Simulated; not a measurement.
Run report: MgN2H6Cl2, geometry relaxation

The run: geometry relaxation of MgN2H6Cl2. Method and program: RKS PBE0/def2-SVP.

The input holds or restrains some coordinates. It belongs to a series of runs on one base structure; here: pulled along the bonds that form and break, towards end B. Figures and captions count atoms from 1; the log counts them from 0 in places.

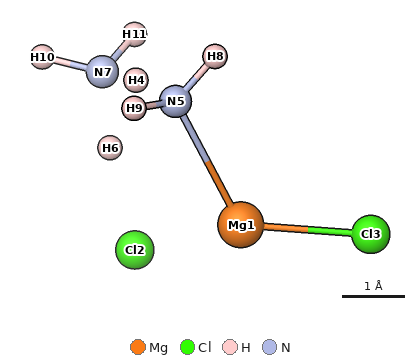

The starting structure (ball-and-stick view, seen at a tilt; atoms are numbered from 1 in the order of the input). Sticks mark near contacts.

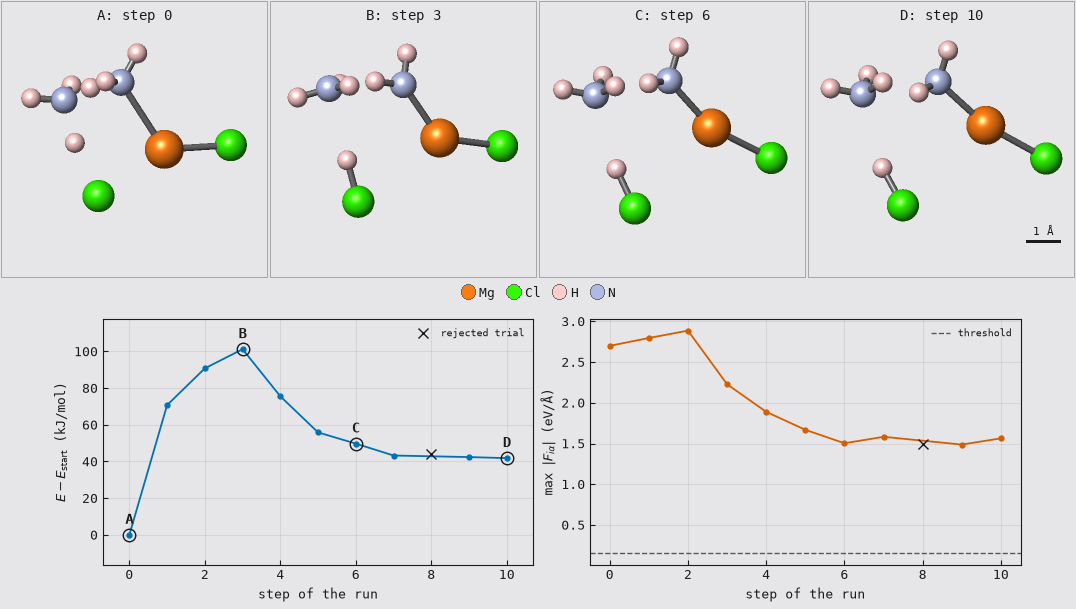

Frames of the restrained relaxation (ball-and-stick view, seen at a tilt) above the curves, on which the letters mark them (the first geometry is step 0 here and step 1 in the log).

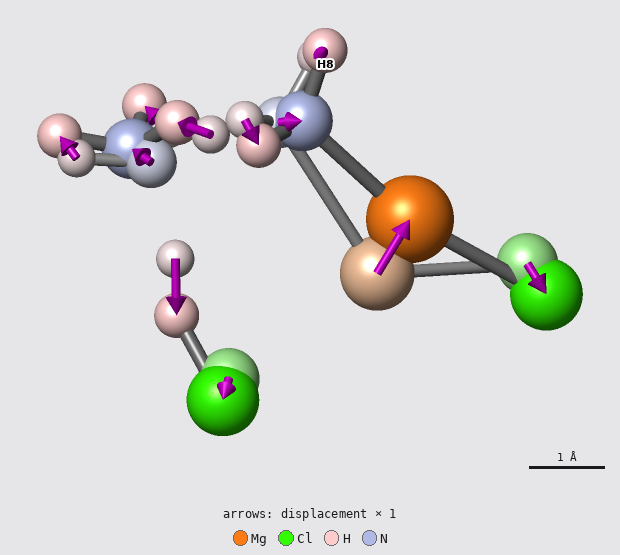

Start (faint) and end (solid) with the displacements as pink arrows, at true length (ball-and-stick view, seen at a tilt). The two geometries are laid on each other by the best rigid fit. The atom that moves furthest after the best rigid fit is Mg1 (0.85 Å). By element the largest moves are Mg 0.85 Å, H 0.76 Å, Cl 0.48 Å, N 0.38 Å. Distances before and after: Cl2–H6 1.755 → 1.318 Å, Mg1–N5 2.475 → 2.066 Å, H4–N7 1.342 → 1.024 Å, Mg1–Cl3 2.139 → 2.205 Å. New bonds form: Cl2–H6 (1.75 → 1.32 Å), H4–N7 (1.34 → 1.02 Å). Among the angles that change: Cl3–Mg1–N5 121.9° → 167.2°, H10–N7–H11 110.4° → 106.5°, Mg1–N5–H8 114.7° → 117.7°. After 10 geometry steps the energy has risen by 41.8 kJ/mol. The largest force component goes from 2.7 to 1.6 eV/Å. The line search rejected the trial step at point 8 (counted from 0) and went back. (Atoms are counted from 1 in the order of the input.)

These pictures come from the run below.

The input:
```yaml
crystal:
  periodic: [false, false, false]
  atoms:
    - { symbol: Mg, position_ang: [-0.2584, -1.3696, -1.6037] }
    - { symbol: Cl, position_ang: [1.7547, -2.0684, 0.2703] }
    - { symbol: Cl, position_ang: [-1.9009, -2.6891, -1.9722] }
    - { symbol: H, position_ang: [-0.0633, 0.866, 0.2584] }
    - { symbol: "N", position_ang: [-0.5979, 0.9965, -0.9634] }
    - { symbol: H, position_ang: [1.147, -0.6106, 1.0349] }
    - { symbol: "N", position_ang: [0.5161, 0.5004, 1.4129] }
    - { symbol: H, position_ang: [-1.5662, 1.2789, -0.8868] }
    - { symbol: H, position_ang: [-0.0955, 1.7164, -1.4645] }
    - { symbol: H, position_ang: [1.2066, 1.1387, 1.7809] }
    - { symbol: H, position_ang: [-0.1423, 0.2408, 2.1331] }
basis:
  gaussian: { orbitals: def2-SVP }
hamiltonian:
  xc: pbe0
relax:
  f_tol: 0.15
  max_steps: 25
  restrain:
    - { distance: [0, 4], at: 2.12, k: 30.0 }
    - { distance: [3, 6], at: 1.02, k: 30.0 }
    - { distance: [5, 1], at: 1.33, k: 30.0 }
    - { distance: [0, 1], at: 3.73, k: 30.0 }
    - { distance: [3, 4], at: 2.32, k: 30.0 }
    - { distance: [5, 6], at: 2.32, k: 30.0 }
```

Command:
```bash
dft run input.yaml --threads 2 --pin off --max-ram 3072MiB --backend cpu --events-out ev --progress --plain --runs-dir out
```

Output:
```
The last accepted step is kept in [file] (removed where the run ends without a failure and the disk answers)
Engine: dft, aarch64-unknown-linux-gnu
Functional definition: PBE0
  parameter a = 0.25
  parameter kappa = 0.804
  parameter beta = 0.06672455060314922
  exchange = (1 - a)*pbe_x(kappa = kappa, mu = beta*pi^2/3) + a*exact_x
  correlation = pbe_c(beta = beta)
1137 factors; integrals over basis functions are off by at most 2.9e-4 eV
mean field evaluation 1: about -33535.6391 eV, gradient 6.4e1 eV
mean field evaluation 2: about -33514.6901 eV, gradient 1.0e2 eV
mean field evaluation 4: about -33544.2153 eV, gradient 6.5e0 eV
mean field evaluation 8: about -33544.3719 eV, gradient 7.5e-1 eV
mean field evaluation 16: about -33544.3732 eV, gradient 2.1e-5 eV
mean field -33544.37322905 eV, -1232.7329789748 hartree, gradient 2.3e-5 eV, S^2 0.000000; 0 other end points of the search recorded, 0 dependent functions left out
the calculation of the forces begins
reference -33544.37326929 eV, -1232.7329804537 hartree; 33, 33 occupied and 79, 79 virtual orbitals, 1137 factors
relax step   1: F+E_penalty+E_count = -33544.37322905 eV  Δ(F+E_penalty+E_count) = +0.000e0 eV  max|allowed force component| = 2.699e0 eV/Å  E_restraint = 47.13054594 eV  max|allowed force component, restraints' pulls added| = 3.453e1 eV/Å  Δτ_max = 0.0000 Å  (28 SCF iters, accepted)
  distance Mg 0 - N 4 = 2.4746 Å
  distance H 3 - N 6 = 1.3425 Å
  distance H 5 - Cl 1 = 1.7547 Å
  distance Mg 0 - Cl 1 = 2.8377 Å
  distance H 3 - N 4 = 1.3400 Å
  distance H 5 - N 6 = 1.3324 Å
these checks for a lower state are left out or cut short: starts, cluster_reference, orbital_swaps, neighbouring_geometries, increment
1137 factors; integrals over basis functions are off by at most 5.4e-4 eV
mean field -33543.64020268 eV, -1232.7060407526 hartree, gradient 9.4e-6 eV, S^2 0.000000; 0 other end points of the search recorded, 0 dependent functions left out
[... from here on the field's lines of each further geometry are left out, up to the last ...]
relax step   2: F+E_penalty+E_count = -33543.64020268 eV  Δ(F+E_penalty+E_count) = +7.330e-1 eV  max|allowed force component| = 2.796e0 eV/Å  E_restraint = 19.39212068 eV  max|allowed force component, restraints' pulls added| = 2.292e1 eV/Å  Δτ_max = 0.1983 Å  (35 SCF iters, accepted)
relax step   3: F+E_penalty+E_count = -33543.43230762 eV  Δ(F+E_penalty+E_count) = +2.079e-1 eV  max|allowed force component| = 2.886e0 eV/Å  E_restraint = 5.14823221 eV  max|allowed force component, restraints' pulls added| = 9.756e0 eV/Å  Δτ_max = 0.1915 Å  (36 SCF iters, accepted)
relax step   4: F+E_penalty+E_count = -33543.32411981 eV  Δ(F+E_penalty+E_count) = +1.082e-1 eV  max|allowed force component| = 2.228e0 eV/Å  E_restraint = 0.39616613 eV  max|allowed force component, restraints' pulls added| = 3.819e0 eV/Å  Δτ_max = 0.1908 Å  (31 SCF iters, accepted)
relax step   5: F+E_penalty+E_count = -33543.59044017 eV  Δ(F+E_penalty+E_count) = -2.663e-1 eV  max|allowed force component| = 1.889e0 eV/Å  E_restraint = 0.07481877 eV  max|allowed force component, restraints' pulls added| = 1.437e0 eV/Å  Δτ_max = 0.1950 Å  (30 SCF iters, accepted)
relax step   6: F+E_penalty+E_count = -33543.79421554 eV  Δ(F+E_penalty+E_count) = -2.038e-1 eV  max|allowed force component| = 1.668e0 eV/Å  E_restraint = 0.06533674 eV  max|allowed force component, restraints' pulls added| = 7.595e-1 eV/Å  Δτ_max = 0.1997 Å  (30 SCF iters, accepted)
relax step   7: F+E_penalty+E_count = -33543.85770172 eV  Δ(F+E_penalty+E_count) = -6.349e-2 eV  max|allowed force component| = 1.503e0 eV/Å  E_restraint = 0.06313140 eV  max|allowed force component, restraints' pulls added| = 1.596e0 eV/Å  Δτ_max = 0.1924 Å  (30 SCF iters, accepted)
relax step   8: F+E_penalty+E_count = -33543.92479489 eV  Δ(F+E_penalty+E_count) = -6.709e-2 eV  max|allowed force component| = 1.582e0 eV/Å  E_restraint = 0.04893042 eV  max|allowed force component, restraints' pulls added| = 1.422e-1 eV/Å  Δτ_max = 0.2000 Å  (30 SCF iters, accepted)
relax step   9: F+E_penalty+E_count = -33543.91783167 eV  Δ(F+E_penalty+E_count) = +6.963e-3 eV  max|allowed force component| = 1.499e0 eV/Å  E_restraint = 0.04487750 eV  max|allowed force component, restraints' pulls added| = 3.797e-1 eV/Å  Δτ_max = 0.1597 Å  (29 SCF iters, rejected (line search))
relax step  10: F+E_penalty+E_count = -33543.93376723 eV  Δ(F+E_penalty+E_count) = -8.972e-3 eV  max|allowed force component| = 1.487e0 eV/Å  E_restraint = 0.05107425 eV  max|allowed force component, restraints' pulls added| = 1.982e-1 eV/Å  Δτ_max = 0.0794 Å  (30 SCF iters, accepted)
the calculation of the forces begins
reference -33543.93966300 eV, -1232.7170457165 hartree; 33, 33 occupied and 79, 79 virtual orbitals, 1137 factors
relax step  11: F+E_penalty+E_count = -33543.93962143 eV  Δ(F+E_penalty+E_count) = -5.854e-3 eV  max|allowed force component| = 1.563e0 eV/Å  E_restraint = 0.05159460 eV  max|allowed force component, restraints' pulls added| = 2.931e-2 eV/Å  Δτ_max = 0.0902 Å  (30 SCF iters, accepted)
  distance Mg 0 - N 4 = 2.0662 Å
  distance H 3 - N 6 = 1.0243 Å
  distance H 5 - Cl 1 = 1.3181 Å
  distance Mg 0 - Cl 1 = 3.7221 Å
  distance H 3 - N 4 = 2.3140 Å
  distance H 5 - N 6 = 2.3031 Å
1137 factors; integrals over basis functions are off by at most 8.5e-4 eV
mean field evaluation 96: about -33543.7254 eV, gradient 8.7e0 eV
mean field -33543.93962143 eV, -1232.7170441885 hartree, gradient 8.5e-6 eV, S^2 0.000000; 1 other end points of the search recorded, 0 dependent functions left out
the calculation of the forces begins
reference -33543.93966300 eV, -1232.7170457165 hartree; 33, 33 occupied and 79, 79 virtual orbitals, 1137 factors
Total energy: -33543.93966300 eV, -1232.7170457165 hartree
Atom 0 at    -1.036422    -1.062919    -1.708494 Å, force     0.396727     1.484528     0.461640 eV/Å
Atom 1 at     2.022325    -2.143130     0.116603 Å, force    -0.314641     0.337341     0.106571 eV/Å
Atom 2 at    -1.792663    -3.061933    -2.251355 Å, force    -0.002281    -0.001489    -0.001644 eV/Å
Atom 3 at     0.027702     0.963028     0.917132 Å, force    -0.111090     0.031735    -0.246045 eV/Å
Atom 4 at    -0.769343     0.935154    -1.255140 Å, force    -0.140522    -1.563453    -0.180200 eV/Å
Atom 5 at     1.614785    -1.194203     0.935572 Å, force    -0.128788     0.146203    -0.046558 eV/Å
Atom 6 at     0.513093     0.651110     1.763531 Å, force     0.278670    -0.441390    -0.073513 eV/Å
Atom 7 at    -1.559727     1.563118    -1.398310 Å, force     0.007902    -0.004201    -0.008953 eV/Å
Atom 8 at     0.038743     1.395882    -1.673353 Å, force    -0.002501     0.003243     0.010212 eV/Å
Atom 9 at     1.130694     1.404723     2.059183 Å, force     0.003084     0.009218    -0.006264 eV/Å
Atom 10 at    -0.189287     0.549170     2.494531 Å, force     0.013440    -0.001737    -0.015246 eV/Å
Dipole moment:    -0.018751     0.907733     0.259984 e Å
```

Trajectory as extended XYZ (Å, eV, eV/Å), 11 frames, from step=1 to step=11:
```
11
Properties=species:S:1:pos:R:3:forces:R:3 step=1 energy=-33544.37323
Mg   -0.2584   -1.3696   -1.6037    1.2293   1.9344   1.9014
Cl    1.7547   -2.0684    0.2703   -0.9955   0.5107  -1.0625
Cl   -1.9009   -2.6891   -1.9722   -0.7191  -0.6546  -0.3905
H    -0.0633    0.8660    0.2584   -0.3226   0.0457  -0.5960
N    -0.5979    0.9965   -0.9634    1.1917  -2.2939   0.9062
H     1.1470   -0.6106    1.0349   -1.4644   2.5269   0.9568
N     0.5161    0.5004    1.4129    1.3374  -2.6993  -2.0175
H    -1.5662    1.2789   -0.8868   -0.3599   0.0943  -0.1450
H    -0.0955    1.7164   -1.4645    0.0858   0.3045  -0.2680
H     1.2066    1.1387    1.7809    0.2050   0.2604   0.2884
H    -0.1423    0.2408    2.1331   -0.1877  -0.0290   0.4268
11
Properties=species:S:1:pos:R:3:forces:R:3 step=2 energy=-33543.64020
Mg   -0.3849   -1.2473   -1.6952    0.7030   2.7955   1.4100
Cl    1.8624   -2.0634    0.4116   -1.0877   1.2671  -0.2504
Cl   -1.9150   -2.6979   -1.9792   -0.7008  -0.9471  -0.3013
H     0.0003    0.8480    0.4073    0.2487  -0.1169   1.0920
N    -0.6400    0.9368   -1.1110    0.8717  -1.8908   0.1612
H     1.2323   -0.7728    0.9711   -0.2649   0.4045   0.1073
N     0.4569    0.5967    1.4267    0.7238  -2.0284  -2.2953
H    -1.5741    1.2821   -0.8947   -0.0853  -0.0818  -0.3243
H    -0.0980    1.7215   -1.4735   -0.1382  -0.1165  -0.1975
H     1.2100    1.1510    1.7909    0.1921   0.5664   0.2199
H    -0.1501    0.2453    2.1460   -0.4624   0.1479   0.3784
11
Properties=species:S:1:pos:R:3:forces:R:3 step=3 energy=-33543.43231
Mg   -0.4743   -1.1579   -1.7706    0.2078   2.8862   0.9978
Cl    1.9309   -2.0741    0.4963   -0.5413   0.5425  -0.2513
Cl   -1.9222   -2.7132   -1.9819   -0.5060  -0.9637  -0.2100
H     0.0510    0.8647    0.5658   -1.3524   0.7284  -2.8562
N    -0.6911    0.8987   -1.2681    0.5129  -1.0653  -0.1881
H     1.3298   -0.9323    0.9294   -0.0542   0.1676   0.1084
N     0.3960    0.7040    1.4544    1.8904  -1.9873   2.5507
H    -1.5739    1.2805   -0.8998    0.2935  -0.3792  -0.3817
H    -0.1006    1.7178   -1.4754   -0.2720  -0.5960  -0.0743
H     1.2140    1.1627    1.7963    0.2563   0.5355   0.1219
H    -0.1597    0.2490    2.1534   -0.4350   0.1312   0.1828
11
Properties=species:S:1:pos:R:3:forces:R:3 step=4 energy=-33543.32412
Mg   -0.5622   -1.0924   -1.8509   -0.1589   2.2276   0.6898
Cl    2.0173   -2.1473    0.5372   -0.0341  -0.2336  -0.3972
Cl   -1.9353   -2.7609   -1.9925   -0.1532  -0.6195  -0.1359
H     0.0476    0.9315    0.6391   -0.8797   0.3180  -2.1891
N    -0.7532    0.9075   -1.4483    0.3329  -0.3338   0.3928
H     1.4206   -1.0600    0.9153   -0.3304   0.6973   0.3449
N     0.3619    0.8028    1.5500    1.0489  -1.0094   1.7465
H    -1.5682    1.2709   -0.9126    0.5488  -0.5252  -0.5920
H    -0.0989    1.7115   -1.4824   -0.3984  -0.8129  -0.1955
H     1.2381    1.1827    1.8447    0.2104   0.2415   0.1714
H    -0.1676    0.2538    2.2003   -0.1862   0.0500   0.1643
11
Properties=species:S:1:pos:R:3:forces:R:3 step=5 energy=-33543.59044
Mg   -0.6981   -1.0755   -1.8264   -0.1377   1.8890   0.5495
Cl    2.0698   -2.2317    0.3924   -0.3483   0.3765  -0.0765
Cl   -1.9154   -2.9026   -2.0354    0.1387  -0.0944  -0.0654
H     0.0291    0.9366    0.7020   -0.2848   0.3199  -0.2474
N    -0.7405    0.9531   -1.4671   -0.0228  -0.8520   0.3094
H     1.5261   -1.1628    0.9450   -0.0819   0.1571   0.0798
N     0.4175    0.7248    1.6128    0.8055  -1.2698   0.9624
H    -1.5907    1.3592   -1.0307    0.6459  -0.3363  -0.4793
H    -0.0711    1.7293   -1.5917   -0.4180  -0.6797  -0.0458
H     1.1980    1.2943    1.9574   -0.7771  -0.1555  -0.2574
H    -0.2248    0.3753    2.3416    0.4805   0.6453  -0.7293
11
Properties=species:S:1:pos:R:3:forces:R:3 step=6 energy=-33543.79422
Mg   -0.7884   -1.0209   -1.7829   -0.0124   1.6684   0.5224
Cl    2.0005   -2.3307    0.3189   -0.3305   0.5803   0.1268
Cl   -1.7488   -3.0064   -1.9986    0.1242   0.0984  -0.0619
H     0.0164    0.9731    0.7409   -0.1359   0.1281  -0.1085
N    -0.7665    1.0070   -1.4336   -0.1109  -1.0833   0.1667
H     1.5906   -1.2555    0.9790   -0.0889  -0.0441  -0.1466
N     0.4647    0.6514    1.6007    0.5634  -0.6695   0.6332
H    -1.6117    1.4840   -1.0815    0.4901  -0.2970  -0.3486
H    -0.0701    1.7335   -1.6379   -0.3121  -0.4639  -0.0199
H     1.1407    1.3377    1.9635   -0.5604  -0.2756  -0.2377
H    -0.2274    0.4266    2.3313    0.3735   0.3582  -0.5259
11
Properties=species:S:1:pos:R:3:forces:R:3 step=7 energy=-33543.85770
Mg   -0.8566   -1.0119   -1.6942    0.1006   1.5033   0.3253
Cl    2.0261   -2.3290    0.2629   -0.3867   0.5201   0.0898
Cl   -1.6973   -3.0318   -2.0509    0.0882   0.1268  -0.0013
H     0.0946    0.9058    0.7960   -0.1876   0.1917  -0.1476
N    -0.7667    1.0145   -1.3502   -0.6499  -0.2642  -0.1280
H     1.5622   -1.2968    0.9474    0.0115   0.0264  -0.0075
N     0.5109    0.6197    1.6872    0.2812  -0.5985   0.0520
H    -1.6616    1.5606   -1.2507    1.0696  -0.8263  -0.1335
H    -0.0975    1.6988   -1.7465   -0.3620  -0.7054   0.2133
H     1.1202    1.3656    2.0218   -0.0754  -0.0545  -0.0746
H    -0.2344    0.5045    2.3772    0.1107   0.0805  -0.1879
11
Properties=species:S:1:pos:R:3:forces:R:3 step=8 energy=-33543.92479
Mg   -0.9725   -1.0411   -1.7188    0.3861   1.5820   0.4628
Cl    2.0473   -2.1694    0.1443   -0.3278   0.3661   0.1285
Cl   -1.7816   -3.0438   -2.1476   -0.0029  -0.0372  -0.0261
H     0.0540    0.9238    0.8738   -0.1024   0.1028  -0.2599
N    -0.7357    0.9691   -1.2999   -0.1071  -1.4751  -0.1783
H     1.6083   -1.2341    0.9648   -0.1132   0.1146  -0.0786
N     0.4888    0.6209    1.7499    0.3469  -0.4814  -0.0642
H    -1.5810    1.5421   -1.2974    0.0750  -0.0303  -0.0323
H    -0.0166    1.5206   -1.7736   -0.1057  -0.1422   0.0699
H     1.1337    1.3505    2.0508   -0.0700  -0.0148  -0.0240
H    -0.2449    0.5614    2.4536    0.0211   0.0156   0.0022
11
Properties=species:S:1:pos:R:3:forces:R:3 step=9 energy=-33543.91783 accepted=F
Mg   -1.0240   -1.0613   -1.7024    0.4151   1.4989   0.4416
Cl    2.0649   -2.1269    0.0921   -0.4295   0.3948   0.2034
Cl   -1.8039   -3.0683   -2.1855    0.0057   0.0187   0.0004
H     0.0521    1.0086    0.9062   -0.1048  -0.0755  -0.1344
N    -0.7600    0.9424   -1.2648   -0.1341  -1.2374  -0.3330
H     1.5600   -1.2327    0.9264    0.0332   0.1261  -0.1436
N     0.5186    0.6540    1.7497    0.1756  -0.2989   0.0306
H    -1.5730    1.5539   -1.4134    0.3521  -0.1592   0.0167
H     0.0550    1.4249   -1.6677   -0.3797  -0.1845   0.1354
H     1.1156    1.4064    2.1018   -0.0946  -0.1753  -0.0337
H    -0.2054    0.4990    2.4575    0.1610   0.0923  -0.1833
11
Properties=species:S:1:pos:R:3:forces:R:3 step=10 energy=-33543.93377
Mg   -1.0036   -1.0448   -1.7121    0.3842   1.4870   0.4713
Cl    2.0315   -2.1633    0.1292   -0.3148   0.3805   0.1402
Cl   -1.7831   -3.0551   -2.1772    0.0036   0.0058  -0.0150
H     0.0505    0.9574    0.8931   -0.1191   0.0278  -0.2449
N    -0.7558    0.9595   -1.2758   -0.1797  -1.3670  -0.2477
H     1.6265   -1.2137    0.9516   -0.1354   0.0975  -0.0914
N     0.5005    0.6286    1.7528    0.3194  -0.4032  -0.0799
H    -1.5835    1.5567   -1.3665    0.1952  -0.1051  -0.0008
H     0.0128    1.4657   -1.7243   -0.1470  -0.1088   0.0791
H     1.1309    1.3648    2.0678   -0.0290  -0.0162   0.0004
H    -0.2268    0.5443    2.4613    0.0226   0.0018  -0.0114
11
Properties=species:S:1:pos:R:3:forces:R:3 step=11 energy=-33543.93962
Mg   -1.0364   -1.0629   -1.7085    0.3967   1.4845   0.4616
Cl    2.0223   -2.1431    0.1166   -0.3146   0.3373   0.1066
Cl   -1.7927   -3.0619   -2.2514   -0.0023  -0.0015  -0.0016
H     0.0277    0.9630    0.9171   -0.1111   0.0317  -0.2460
N    -0.7693    0.9352   -1.2551   -0.1405  -1.5635  -0.1802
H     1.6148   -1.1942    0.9356   -0.1288   0.1462  -0.0466
N     0.5131    0.6511    1.7635    0.2787  -0.4414  -0.0735
H    -1.5597    1.5631   -1.3983    0.0079  -0.0042  -0.0090
H     0.0387    1.3959   -1.6734   -0.0025   0.0032   0.0102
H     1.1307    1.4047    2.0592    0.0031   0.0092  -0.0063
H    -0.1893    0.5492    2.4945    0.0134  -0.0017  -0.0152
```

Summary:

| quantity | value |
| --- | --- |
| outcome | converged under the restraints of the input |
| total energy | −33543.9397 eV |
| mean-field energy | −33543.9397 eV |
| largest force (length of the vector) at the end, held atoms and coordinates included | 1.604 eV/Å |
| hardware | 2 threads of Arm Neoverse V1, 24 GiB of memory available, shared host |
| wall time | 39 s (CPU time 77 s) |
| peak memory | 0.26 GiB |
